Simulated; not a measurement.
**CH2NaOSi (charge −1): density, localisation and related maps**

The calculation's input:

```
crystal:
  periodic: [false, false, false]
  atoms:
    - symbol: C
      position_ang: [1.062965, -0.318062, -1.097264]
    - symbol: Na
      position_ang: [-0.008425, 0.077911, -3.226749]
    - symbol: O
      position_ang: [0.751623, 2.016102, -2.628213]
    - symbol: Si
      position_ang: [0.851405, 1.516603, -1.073167]
    - symbol: H
      position_ang: [1.860180, -0.727432, -1.758842]
    - symbol: H
      position_ang: [1.007399, -0.888671, -0.157145]
basis:
  gaussian:
    orbitals: def2-TZVPD
hamiltonian:
  xc: {name: PBE0}
output:
  forces: true
  orbitals: {seedname: orbitals}
total_charge: -1
```

Launched as:

```sh
dft run input.yaml --threads 2 --pin off --max-ram 4350MiB --events-out events.jsonl --progress --plain --runs-dir runs
```

Geometry: PBE0-D3(BJ)/def2-SVPD; the highest occupied orbital lies above zero, a sign that basis and functional describe the outermost electron poorly.

Theory: isolated molecule in a Gaussian basis; Kohn-Sham density functional theory, functional PBE0.

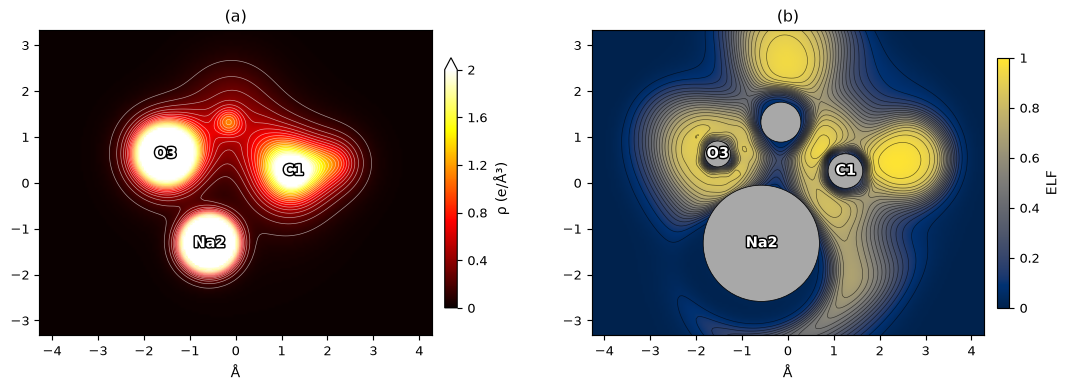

Figure 1. (a) electron density; (b) electron localisation function on the plane of atoms C1, Na2 and O3. Grey discs cover the atomic cores in the ELF map.

### Describe what can be read from this map.

Atoms in the plane: C, Na and O. Na–O (2.17 Å): the density is about 0.27 e/Å³ at the midpoint; the ELF peaks at about 0.85 in the valence shell of O, 0.6 Å from its nucleus, and is about 0.15 at the midpoint (an ionic contact with no shared pair). C–Na (2.42 Å): ρ is about 0.2 e/Å³ halfway; the ELF peaks at about 0.80 in the valence shell of C, 0.8 Å from its nucleus, and is about 0.25 at the midpoint.

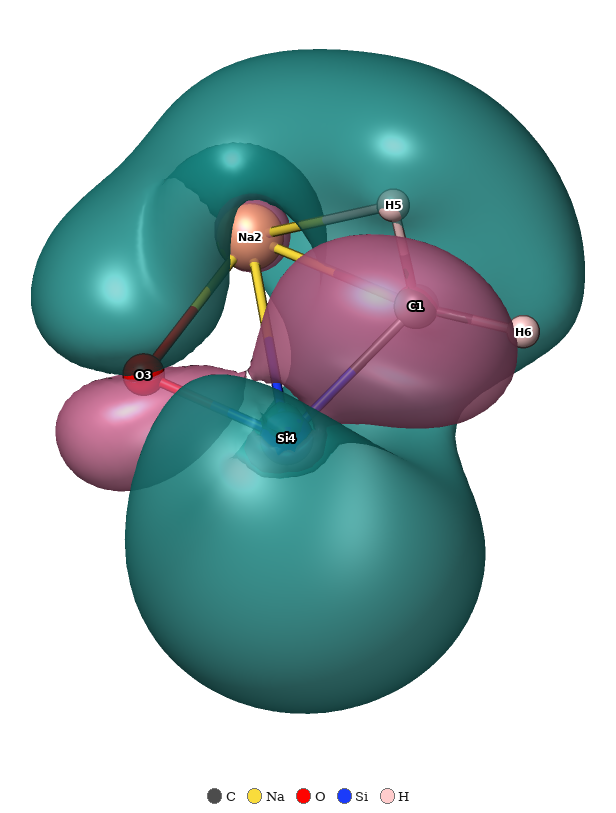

Figure 2. The HOMO at ±0.05 Å⁻³ᐟ² (teal and pink are the two phases), seen at a tilt.

### Describe this orbital and give its energy.

By Hirshfeld shares it lies mainly on Si4 (about 45 %), C1 (about 20 %), Na2 (about 15 %) and O3 (about 10 %). Its energy is 0.12 eV.

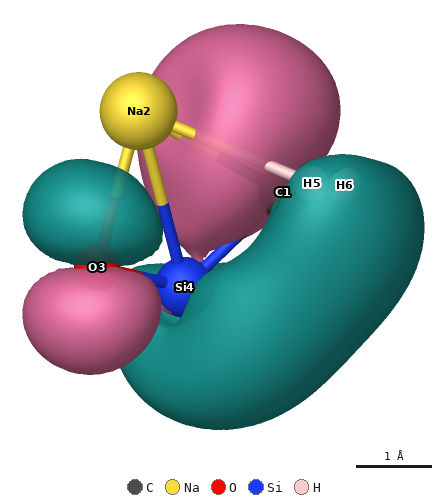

Figure 3. The HOMO−1 at ±0.06 Å⁻³ᐟ² (teal and pink are the two phases), seen at a tilt.

### Where does this orbital lie, and at what energy?

It lies mainly on C1 (about 45 %), Si4 (about 25 %), O3 (about 20 %) and Na2 (about 5 %). Its energy is −0.91 eV.

Run time: the run behind this (6 atoms in its input) needed 3.9 s (wall time) on 2 threads of Arm Neoverse V2. The host was shared with other jobs. The program was a development build.
